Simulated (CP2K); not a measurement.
# C2H2BrF (SMILES F/C=C/Br), step by step

Aim: a geometry optimisation (singlet C2H2BrF, GFN2-xTB), then energy and gradient (triplet C2H2BrF, GFN2-xTB), then a geometry optimisation (triplet C2H2BrF, GFN2-xTB), then energy and gradient (singlet C2H2BrF, GFN2-xTB) of C2H2BrF. 

Program for the calculation: CP2K 2026.2.

2 further runs of the same task are left out: 2 set aside as unsound or not needed.

**1. The structure to begin with**

The species is C2H2BrF (6 atoms), meant as a singlet with charge 0. SMILES: `F/C=C/Br`. The shape is that of a GFN2-xTB optimisation. The run starts from this shape.

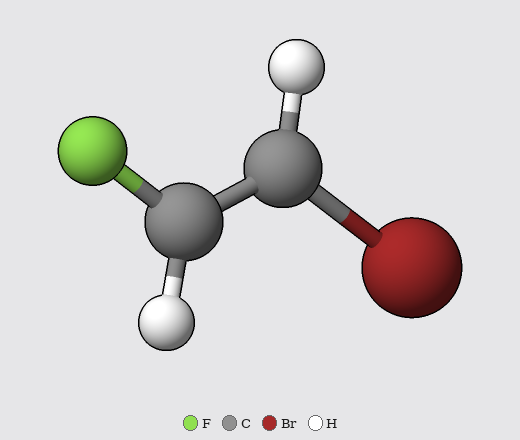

The structure, seen from a chosen angle (fluorine green, carbon grey, bromine red, hydrogen white).

**2. A structure relaxation at GFN2-xTB (run 1)**

Contents of molecule.xyz:

```xyz
6

F      1.045570     1.477320     0.363320
C      0.515930     0.412360    -0.244660
C     -0.451970    -0.281810     0.325600
Br    -1.204380    -1.772010    -0.528570
H      0.964360     0.209360    -1.206180
H     -0.869510    -0.045220     1.290490
```

Contents of qs.inp:

```
&GLOBAL
  PROJECT_NAME qs
  RUN_TYPE GEO_OPT
  PRINT_LEVEL LOW
&END GLOBAL

&MOTION
  &GEO_OPT
    OPTIMIZER BFGS
    MAX_ITER 100
    MAX_FORCE 4.5E-04
    RMS_FORCE 3.0E-04
  &END GEO_OPT
  # extra output
  &PRINT
    &TRAJECTORY
      &EACH
        GEO_OPT 1
      &END EACH
    &END TRAJECTORY
    &FORCES ON
      &EACH
        GEO_OPT 1
      &END EACH
    &END FORCES
    &RESTART OFF
    &END RESTART
    &RESTART_HISTORY OFF
    &END RESTART_HISTORY
  &END PRINT
&END MOTION

&FORCE_EVAL
  METHOD QS
  &DFT
    # Quickstep
    &QS
      METHOD XTB
      EPS_DEFAULT 1.0E-10
      &XTB
        GFN_TYPE TBLITE
        &TBLITE
          METHOD GFN2
        &END TBLITE
        CHECK_ATOMIC_CHARGES F
      &END XTB
    &END QS
    # no periodic images
    &POISSON
      PERIODIC NONE
      POISSON_SOLVER ANALYTIC
    &END POISSON
    # SCF settings
    &SCF
      SCF_GUESS ATOMIC
      EPS_SCF 1.0E-06
      MAX_SCF 150
      ADDED_MOS 2
      &DIAGONALIZATION
        ALGORITHM STANDARD
      &END DIAGONALIZATION
      &MIXING
        METHOD DIRECT_P_MIXING
        ALPHA 0.4
      &END MIXING
      &SMEAR ON
        METHOD FERMI_DIRAC
        ELECTRONIC_TEMPERATURE [K] 300
      &END SMEAR
    &END SCF
    &PRINT
      &MOMENTS
        PERIODIC F
        REFERENCE COM
        MAX_MOMENT 1
      &END MOMENTS
      &MULLIKEN OFF
      &END MULLIKEN
      &HIRSHFELD OFF
      &END HIRSHFELD
    &END PRINT
  &END DFT
  # structure
  &SUBSYS
    &CELL
      ABC 12.2 13.2 12.5
      PERIODIC NONE
    &END CELL
    &TOPOLOGY
      COORD_FILE_NAME molecule.xyz
      COORD_FILE_FORMAT XYZ
      &CENTER_COORDINATES
      &END CENTER_COORDINATES
    &END TOPOLOGY
  &END SUBSYS
&END FORCE_EVAL
```

Launch:

```bash
$ OMP_NUM_THREADS=1 cp2k.psmp qs.inp > qs.out
```

Output, shortened:

```text
CP2K| version string:                                       CP2K version 2026.2
[...]
 GLOBAL| Method name                                                        CP2K
[...]
 GLOBAL| Run type                                                        GEO_OPT
[...]
                             - Atoms:                                          6
[...]
                             - Spherical basis functions:                     23
[...]
 Number of electrons:                                                         24
[...]
  *** SCF run converged in    15 steps ***
[...]
 ENERGY| Total FORCE_EVAL ( QS ) energy [hartree]            -14.076704499964233
[...]
 OPT| Step number                                                              0
[...]
 OPT| Total energy [hartree]                                      -14.0767045000
[...]
 OPT| Step number                                                              1
[...]
 OPT| Total energy [hartree]                                      -14.0767055644
[...]
 ***                    GEOMETRY OPTIMIZATION COMPLETED                      ***
[...]
  *** SCF run converged in     1 steps ***
[...]
  Fermi energy:                                                -0.29719995451661
[...]
 TB_DIPOLE| Moment [Debye]         -0.04859888      -0.10918942      -0.05937617
 TB_DIPOLE| Derivative [a.u.]       0.00000000       0.00000000       0.00000000
 ENERGY| Total FORCE_EVAL ( QS ) energy [hartree]            -14.076705564386570
[...]
```

Wall time 0.51 s (1 thread of Arm Neoverse N1, shared host); peak memory 0.14 GiB.

**3. The triplet: energy and gradient at GFN2-xTB (run 2)**

Contents of molecule.xyz:

```xyz
6

F      7.225078     8.224217     6.571748
C      6.695976     7.159174     5.963377
C      5.726589     6.466231     6.532827
Br     4.975629     4.975023     5.679720
H      7.143203     6.957067     5.001157
H      5.309956     6.702358     7.498242
```

Contents of run.inp:

```
&GLOBAL
    PROJECT_NAME run
    RUN_TYPE ENERGY_FORCE
    PRINT_LEVEL MEDIUM
&END GLOBAL

&FORCE_EVAL
    METHOD Quickstep
    &DFT
        MULTIPLICITY 3
        UNRESTRICTED_KOHN_SHAM T
        # Quickstep
        &QS
            METHOD XTB
            EPS_DEFAULT 1.0E-10
            &XTB
                GFN_TYPE TBLITE
                &TBLITE
                    METHOD GFN2
                &END TBLITE
                CHECK_ATOMIC_CHARGES F
            &END XTB
        &END QS
        # no periodic images
        &POISSON
            PERIODIC NONE
            POISSON_SOLVER ANALYTIC
        &END POISSON
        # SCF settings
        &SCF
            SCF_GUESS ATOMIC
            EPS_SCF 1.0E-06
            MAX_SCF 150
            ADDED_MOS 8
            &DIAGONALIZATION
                ALGORITHM STANDARD
            &END DIAGONALIZATION
            &MIXING
                METHOD DIRECT_P_MIXING
                ALPHA 0.4
            &END MIXING
        &END SCF
        # extra output
        &PRINT
            &MOMENTS
                PERIODIC F
                REFERENCE COM
                MAX_MOMENT 1
            &END MOMENTS
            &MO ON
                ENERGIES T
                OCCUPATION_NUMBERS T
                NDIGITS 6
                &EACH
                    QS_SCF 0
                &END EACH
                ADD_LAST NUMERIC
            &END MO
            &HIRSHFELD OFF
            &END HIRSHFELD
        &END PRINT
    &END DFT
    &SUBSYS
        &CELL
            ABC 12.2 13.2 12.5
            PERIODIC NONE
        &END CELL
        &TOPOLOGY
            COORD_FILE_NAME molecule.xyz
            COORD_FILE_FORMAT XYZ
            &CENTER_COORDINATES
            &END CENTER_COORDINATES
        &END TOPOLOGY
    &END SUBSYS
    &PRINT
        &FORCES ON
        &END FORCES
    &END PRINT
&END FORCE_EVAL
```

Launch:

```bash
$ OMP_NUM_THREADS=1 cp2k.psmp -i run.inp > run.out 2>&1
```

Output, shortened:

```text
CP2K| version string:                                       CP2K version 2026.2
[...]
 GLOBAL| Method name                                                        CP2K
[...]
 GLOBAL| Run type                                                   ENERGY_FORCE
[...]
                             - Atoms:                                          6
[...]
                             - Spherical basis functions:                     23
[...]
 Number of electrons:                                                         13
[...]
  *** SCF run converged in    15 steps ***
[...]
  Fermi energy:                                                -0.29719992757997
[...]
 TB_DIPOLE| Moment [Debye]         -0.04859717      -0.10918720      -0.05937601
 TB_DIPOLE| Derivative [a.u.]       0.00000000       0.00000000       0.00000000
[...]
 ENERGY| Total FORCE_EVAL ( QS ) energy [hartree]            -14.076705564361635
 FORCES| Atomic forces [hartree/bohr]
 FORCES|   Atom     x               y               z               |f|
 FORCES|      1  8.98176876E-05 -6.72906279E-05  8.28351479E-05   1.39488019E-04
 FORCES|      2 -1.47665296E-05  3.85390026E-05 -6.26739090E-05   7.50421480E-05
 FORCES|      3 -9.72624089E-05 -1.01386536E-04 -6.20491157E-05   1.53588081E-04
 FORCES|      4  8.96420633E-05 -1.22388397E-07  8.56811077E-05   1.24003898E-04
 FORCES|      5 -4.83998188E-05  5.63984070E-05 -1.42304681E-05   7.56692077E-05
 FORCES|      6 -1.90309936E-05  7.38621429E-05 -2.95627629E-05   8.18031284E-05
 FORCES| Sum    -7.97430698E-17 -3.64427455E-17 -1.76941795E-16
 FORCES| Total atomic force                                       1.97472605E-16
[...]
```

Run time: 0.5 s. Hardware: 1 thread of Arm Neoverse N1, shared host; peak memory 0.14 GiB.

**4. The triplet: a structure relaxation at GFN2-xTB (run 3)**

molecule.xyz is that of step 3.

Contents of run.inp:

```
&global
 project_name run
 run_type GEO_OPT
 print_level LOW
&end global

&force_eval
 method QUICKSTEP
 &dft
  multiplicity 3
  spin_polarized T
  &qs
   method XTB
   eps_default 1.0E-10
   &xtb
    gfn_type TBLITE
    &tblite
     method GFN2
    &end tblite
    check_atomic_charges F
   &end xtb
  &end qs
  &poisson
   periodic NONE
   poisson_solver ANALYTIC
  &end poisson
  &scf
   scf_guess ATOMIC
   eps_scf 1.0E-06
   max_scf 150
   added_mos 8
   &diagonalization
    algorithm STANDARD
   &end diagonalization
   &mixing
    method DIRECT_P_MIXING
    alpha 0.4
   &end mixing
  &end scf
  &print
   &moments
    periodic F
    reference COM
    max_moment 1
   &end moments
   &mulliken OFF
   &end mulliken
   &hirshfeld OFF
   &end hirshfeld
  &end print
 &end dft
 &subsys
  &cell
   abc 12.2 13.2 12.5
   periodic NONE
  &end cell
  &topology
   coord_file_name molecule.xyz
   coord_file_format XYZ
   &center_coordinates
   &end center_coordinates
  &end topology
 &end subsys
&end force_eval

&motion
 &geo_opt
  optimizer BFGS
  max_iter 100
  max_force 4.5E-04
  rms_force 3.0E-04
 &end geo_opt
 &print
  &trajectory
   &each
    geo_opt 1
   &end each
  &end trajectory
  &forces ON
   &each
    geo_opt 1
   &end each
  &end forces
  &restart OFF
  &end restart
  &restart_history OFF
  &end restart_history
 &end print
&end motion
```

Launch:

```bash
$ OMP_NUM_THREADS=1 cp2k.psmp -i run.inp > run.out 2>&1
```

Output, shortened:

```text
CP2K| version string:                                       CP2K version 2026.2
[...]
 GLOBAL| Method name                                                        CP2K
[...]
 GLOBAL| Run type                                                        GEO_OPT
[...]
                             - Atoms:                                          6
[...]
                             - Spherical basis functions:                     23
[...]
 Number of electrons:                                                         13
[...]
  *** SCF run converged in    15 steps ***
[...]
 ENERGY| Total FORCE_EVAL ( QS ) energy [hartree]            -14.076705564361635
[...]
 OPT| Step number                                                              0
[...]
 OPT| Total energy [hartree]                                      -14.0767055644
[...]
 OPT| Step number                                                              1
[...]
 OPT| Total energy [hartree]                                      -14.0767059750
[...]
 ***                    GEOMETRY OPTIMIZATION COMPLETED                      ***
[...]
  *** SCF run converged in     2 steps ***
[...]
  Fermi energy:                                                -0.29511487072669
[...]
 TB_DIPOLE| Moment [Debye]         -0.04986760      -0.10880044      -0.06027338
 TB_DIPOLE| Derivative [a.u.]       0.00000000       0.00000000       0.00000000
 ENERGY| Total FORCE_EVAL ( QS ) energy [hartree]            -14.076705975026611
[...]
```

It took 0.57 s on 1 thread of Arm Neoverse N1, shared host; peak memory 0.14 GiB.

**5. Energy and gradient at GFN2-xTB (run 4)**

Contents of molecule.xyz:

```xyz
6

F      7.225142     8.224142     6.572444
C      6.695382     7.159712     5.963535
C      5.726069     6.466596     6.532963
Br     4.975581     4.975068     5.680284
H      7.142623     6.957734     5.001321
H      5.309513     6.703098     7.498328
```

Contents of calc.inp:

```
&FORCE_EVAL
    METHOD QS
    &DFT
        ! Quickstep
        &QS
            METHOD XTB
            EPS_DEFAULT 1.0E-10
            &XTB
                GFN_TYPE TBLITE
                &TBLITE
                    METHOD GFN2
                &END TBLITE
                CHECK_ATOMIC_CHARGES F
            &END XTB
        &END QS
        ! no periodic images
        &POISSON
            PERIODIC NONE
            POISSON_SOLVER ANALYTIC
        &END POISSON
        &SCF
            SCF_GUESS ATOMIC
            EPS_SCF 1.0E-06
            MAX_SCF 150
            ADDED_MOS 2
            &DIAGONALIZATION
                ALGORITHM STANDARD
            &END DIAGONALIZATION
            &MIXING
                METHOD DIRECT_P_MIXING
                ALPHA 0.4
            &END MIXING
            &SMEAR ON
                METHOD FERMI_DIRAC
                ELECTRONIC_TEMPERATURE [K] 300
            &END SMEAR
        &END SCF
        &PRINT
            &MOMENTS
                PERIODIC F
                REFERENCE COM
                MAX_MOMENT 1
            &END MOMENTS
            &MO ON
                ENERGIES T
                OCCUPATION_NUMBERS T
                NDIGITS 6
                &EACH
                    QS_SCF 0
                &END EACH
                ADD_LAST NUMERIC
            &END MO
            &HIRSHFELD OFF
            &END HIRSHFELD
        &END PRINT
    &END DFT
    ! structure
    &SUBSYS
        &CELL
            ABC 12.2 13.2 12.5
            PERIODIC NONE
        &END CELL
        &TOPOLOGY
            COORD_FILE_NAME molecule.xyz
            COORD_FILE_FORMAT XYZ
            &CENTER_COORDINATES
            &END CENTER_COORDINATES
        &END TOPOLOGY
    &END SUBSYS
    ! extra output
    &PRINT
        &FORCES ON
        &END FORCES
    &END PRINT
&END FORCE_EVAL

&GLOBAL
    PROJECT_NAME calc
    RUN_TYPE ENERGY_FORCE
    PRINT_LEVEL MEDIUM
&END GLOBAL
```

Launch:

```bash
$ OMP_NUM_THREADS=1 cp2k.psmp -i calc.inp > calc.out 2>&1
```

Output, shortened:

```text
CP2K| version string:                                       CP2K version 2026.2
[...]
 GLOBAL| Method name                                                        CP2K
[...]
 GLOBAL| Run type                                                   ENERGY_FORCE
[...]
                             - Atoms:                                          6
[...]
                             - Spherical basis functions:                     23
[...]
 Number of electrons:                                                         24
[...]
  *** SCF run converged in    15 steps ***
[...]
  Fermi energy:                                                -0.29720241756965
[...]
 TB_DIPOLE| Moment [Debye]         -0.04987335      -0.10880814      -0.06027513
 TB_DIPOLE| Derivative [a.u.]       0.00000000       0.00000000       0.00000000
[...]
 ENERGY| Total FORCE_EVAL ( QS ) energy [hartree]            -14.076705975027204
 FORCES| Atomic forces [hartree/bohr]
 FORCES|   Atom     x               y               z               |f|
 FORCES|      1  4.76912873E-05 -5.22383379E-05  6.08448958E-05   9.33027555E-05
 FORCES|      2  1.39269398E-05 -6.50803122E-06 -3.06911813E-05   3.43258319E-05
 FORCES|      3 -5.66614724E-05 -2.72243373E-05 -4.42192701E-05   7.68572108E-05
 FORCES|      4  6.00955452E-05 -9.25160943E-06  6.37697646E-05   8.81115754E-05
 FORCES|      5 -4.11340501E-05  5.19977931E-05 -2.81958294E-05   7.20471051E-05
 FORCES|      6 -2.39182498E-05  4.32245227E-05 -2.15083796E-05   5.38799817E-05
 FORCES| Sum    -1.69996124E-16  2.25541157E-16  1.80414630E-16
 FORCES| Total atomic force                                       3.35137187E-16
[...]
```

Wall time 0.46 s (1 thread of Arm Neoverse N1, shared host); peak memory 0.14 GiB.

**6. Outcome**

| quantity | value |
| --- | --- |
| run 1, GFN2-xTB: total energy at the end | -14.07671 Eh |
| run 1, GFN2-xTB: dipole moment (from atomic charges alone) | 0.13 D |
| run 4, GFN2-xTB: HOMO energy | -11.51 eV |
| run 4, GFN2-xTB: LUMO energy | -7.19 eV |
| run 4, GFN2-xTB: HOMO–LUMO gap | 4.32 eV |
| run 4, GFN2-xTB: largest force on an atom | 0.005 eV/Å |
| triplet, run 2 | no result (the spin typed was ignored) |
| triplet, run 3 | no result (the spin typed was ignored) |

**Reading.** The dipole (run 1, GFN2-xTB) comes from point charges on the atoms alone, without atomic dipoles, so it is partial. The optimisation (run 1, GFN2-xTB) took 1 steps and changed the energy by -0.000 eV. The dipole (run 4, GFN2-xTB) comes from point charges on the atoms alone, without atomic dipoles, so it is partial. 2 of the 4 runs ended normally but are set aside, since settings or state are in doubt.
